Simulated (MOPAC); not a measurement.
**C2H5NOZn (SMILES [H]/N=C\[O][Zn][CH3]): PM6-D3**

What is the vertical ionisation energy of C2H5NOZn at PM6-D3? 

Program for the calculation: MOPAC 23.2.5.

10 further runs of the same task are left out: 1 that didn't finish, 9 set aside as unsound or not needed.

## 1. The molecule

C2H5NOZn has 10 atoms, charge 0, and is taken as a singlet. As SMILES, `[H]/N=C\[O][Zn][CH3]`. The shape was relaxed beforehand at PM6-D3. This is one conformer, not always the lowest.

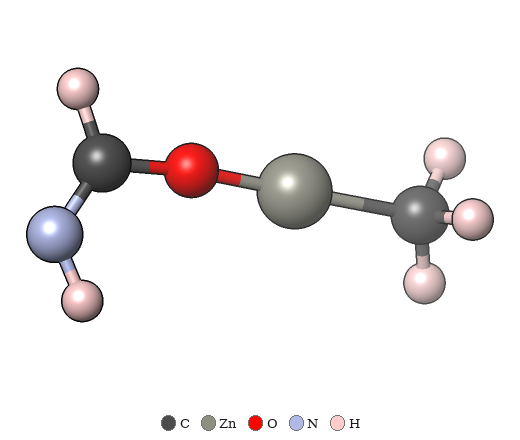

Viewed from a chosen angle; carbon dark grey, zinc grey, oxygen red, nitrogen light blue, hydrogen pink.

## 2. The harmonic vibrations at PM6-D3

calc.mop reads:

```
PM6-D3 FORCE THERMO(200,600,200) AUX(PRECISION=6) T=10M THREADS=1
job C2H5NOZn

C     -1.736252 +1    -1.645006 +1    -0.650509 +1
Zn    -0.276919 +1    -0.602980 +1     0.011515 +1
O      0.930899 +1     0.241843 +1     0.564244 +1
C      1.908091 +1     1.082533 +1     0.964749 +1
N      1.946418 +1     2.310788 +1     0.622531 +1
H     -2.647824 +1    -1.517682 +1    -0.036029 +1
H     -2.006462 +1    -1.368275 +1    -1.687321 +1
H     -1.502058 +1    -2.726652 +1    -0.657404 +1
H      2.631007 +1     0.561991 +1     1.603296 +1
H      1.235536 +1     2.718837 +1     0.025912 +1
```

Run with:

```console
mopac calc.mop
```

calc.out:

```text
MOPAC v23.2.5
PM6-D3 CALCULATION RESULTS
[...]
           Empirical Formula: C2 H5 N O Zn  =    10 atoms
      MOLECULAR POINT GROUP   :   C1
[...]
 DIPOLE           X         Y         Z       TOTAL
 POINT-CHG.    -3.126     0.941    -0.023     3.265
 HYBRID         0.467    -0.234     0.005     0.522
 SUM           -2.659     0.708    -0.018     2.751
          GRADIENT NORM =   0.04239
[...]
          ZERO POINT ENERGY      40.721 KCAL/MOL
[...]
 FREQUENCY            31.00         C  1 -- H  8         +31.9% (999.0%)      1.3%
[...]
 FREQUENCY            63.84         C  1 -- Zn 2         +20.8% (693.6%)      1.1%
[...]
 FREQUENCY          2667.67         C  1 -- H  7         +54.2% ( 75.8%)     98.4%
[...]
 FREQUENCY          2702.80         C  4 -- H  9         +94.5% ( 99.4%)    100.0%
[...]
 FREQUENCY          2760.91         C  1 -- H  7         +33.4% ( 55.5%)     95.8%
[...]
 FREQUENCY          2811.30         N  5 -- H 10         +98.0% ( 99.3%)     99.2%
[...]
   TEMP. (K)   PARTITION FUNCTION   H.O.F.    ENTHALPY  HEAT CAPACITY ENTROPY
                                   KCAL/MOL   CAL/MOLE    CAL/K/MOL  CAL/K/MOL
 298.00  VIB.     0.2975D+03                  2837.7429    16.3198    20.8405
         ROT.     0.1146D+06                   888.2803     2.9808    26.1300
         INT.     0.3409D+08                  3726.0232    19.3006    46.9705
         TRA.     0.1342D+28                  1480.4672     4.9680    40.3677
         TOT.                      -34.418    5206.4903    24.2686    87.3382
 200.00  VIB.     0.5590D+02                  1456.2079    11.9468    15.2768
         ROT.     0.6300D+05                   596.1613     2.9808    24.9413
[...]
           FORCE CONSTANT IN CARTESIAN COORDINATES (Millidynes/A)
    ATOM   CHEMICAL       X               Y               Z
   NUMBER   SYMBOL  FORCE CONSTANT  FORCE CONSTANT  FORCE CONSTANT
      1       C        3.829866        5.510788        5.513754
      2      Zn        8.560299        0.664820        0.667185
      3       O       10.623705        0.963027        0.413797
      4       C        7.849550       13.095607        2.099515
      5       N        5.038941       12.777639        1.018583
      6       H        1.121968        0.590921        3.455319
      7       H        1.123552        2.345796        1.700383
      8       H        1.121247        3.133054        0.915312
      9       H        1.504930        3.428240        0.362088
     10       H        1.364728        3.703350        0.382243
[...]
 * JOB ENDED NORMALLY *
[...]
```

Wall time 0.18 s (1 thread of Intel Xeon Platinum 8375C at 2.90GHz (Ice Lake), shared host).

## 3. The doublet cation: the energy at PM6-D3

input.mop reads:

```
PM6-D3 CHARGE=1 UHF DOUBLET DISP 1SCF AUX(PRECISION=6) T=10M THREADS=1
C2H5NOZn

C -1.736252 1 -1.645006 1 -0.650509 1
Zn -0.276919 1 -0.602980 1 0.011515 1
O 0.930899 1 0.241843 1 0.564244 1
C 1.908091 1 1.082533 1 0.964749 1
N 1.946418 1 2.310788 1 0.622531 1
H -2.647824 1 -1.517682 1 -0.036029 1
H -2.006462 1 -1.368275 1 -1.687321 1
H -1.502058 1 -2.726652 1 -0.657404 1
H 2.631007 1 0.561991 1 1.603296 1
H 1.235536 1 2.718837 1 0.025912 1
```

Run with:

```console
mopac input.mop
```

input.out:

```text
MOPAC v23.2.5
PM6-D3 CALCULATION RESULTS
[...]
           Empirical Formula: C2 H5 N O Zn  =    10 atoms
      MOLECULAR POINT GROUP   :   C1
[...]
     SCF FIELD WAS ACHIEVED
[...]
                              SUM =        200.66621 KCAL/MOL = FINAL HEAT OF FORMATION
          TOTAL ENERGY            =       -802.24451 EV
          ELECTRONIC ENERGY       =      -2342.03433 EV
          CORE-CORE REPULSION     =       1539.78982 EV
          COSMO AREA              =        122.39 SQUARE ANGSTROMS
          COSMO VOLUME            =         96.54 CUBIC ANGSTROMS
          IONIZATION POTENTIAL    =         16.191541 EV
          ALPHA SOMO LUMO (EV)    =        -16.284 -6.275
          BETA  SOMO LUMO (EV)    =        -16.192 -9.545
          NO. OF ALPHA ELECTRONS  =         13
          NO. OF BETA  ELECTRONS  =         12
          MOLECULAR WEIGHT        =        124.4476         POINT GROUP:  C1
[...]
                             CARTESIAN COORDINATES
   1    C       -1.736252000    -1.645006000    -0.650509000
   2   Zn       -0.276919000    -0.602980000     0.011515000
   3    O        0.930899000     0.241843000     0.564244000
   4    C        1.908091000     1.082533000     0.964749000
   5    N        1.946418000     2.310788000     0.622531000
   6    H       -2.647824000    -1.517682000    -0.036029000
   7    H       -2.006462000    -1.368275000    -1.687321000
   8    H       -1.502058000    -2.726652000    -0.657404000
   9    H        2.631007000     0.561991000     1.603296000
  10    H        1.235536000     2.718837000     0.025912000
           Empirical Formula: C2 H5 N O Zn  =    10 atoms
[...]
              NET ATOMIC CHARGES AND DIPOLE CONTRIBUTIONS
  ATOM NO.   TYPE          CHARGE      No. of ELECS.   s-Pop       p-Pop
    1          C          -0.298555        4.2986     1.00863     3.28993
    2         Zn           0.129647        1.8704     1.17390     0.69645
    3          O          -0.391461        6.3915     1.55666     4.83480
    4          C           0.401237        3.5988     1.11997     2.47880
    5          N           0.040506        4.9595     1.51381     3.44569
    6          H           0.184191        0.8158     0.81581
    7          H           0.182708        0.8173     0.81729
    8          H           0.185950        0.8141     0.81405
    9          H           0.250584        0.7494     0.74942
   10          H           0.315193        0.6848     0.68481
 DIPOLE           X         Y         Z       TOTAL
 POINT-CHG.     3.296     4.353     0.898     5.534
 HYBRID         1.130     1.201     0.395     1.695
 SUM            4.426     5.554     1.293     7.218
[...]
                    (S**2)  =    0.815619
[...]
 * JOB ENDED NORMALLY *
[...]
```

It took 0.04 s on 1 thread of Intel Xeon Platinum 8375C at 2.90GHz (Ice Lake), shared host.

## 4. Summary of results

Level: PM6-D3.

| quantity | value |
| --- | --- |
| run 2, PM6-D3: heat of formation | -34.4 kcal/mol |
| run 2, PM6-D3: lowest harmonic wavenumber | 31 cm⁻¹ |
| run 2, PM6-D3: highest harmonic wavenumber | 2811 cm⁻¹ |
| run 2, PM6-D3: zero-point energy | 170.4 kJ/mol |
| doublet cation: total energy | -29.48194 Eh |
| doublet cation: HOMO energy (over α and β) | -16.19 eV |
| doublet cation: LUMO energy (over α and β) | -9.54 eV |
| doublet cation: dispersion energy | -9.30 kJ/mol |
| doublet cation: heat of formation | 200.7 kcal/mol |
| doublet cation: ⟨S²⟩ | 0.816 |
| vertical ionisation energy (to the doublet cation) | 10.194 eV |

In words: The vertical ionisation energy comes to 10.19 eV (235 kcal/mol). All 24 modes (run 2, PM6-D3) are real, so the shape is a minimum at this level.
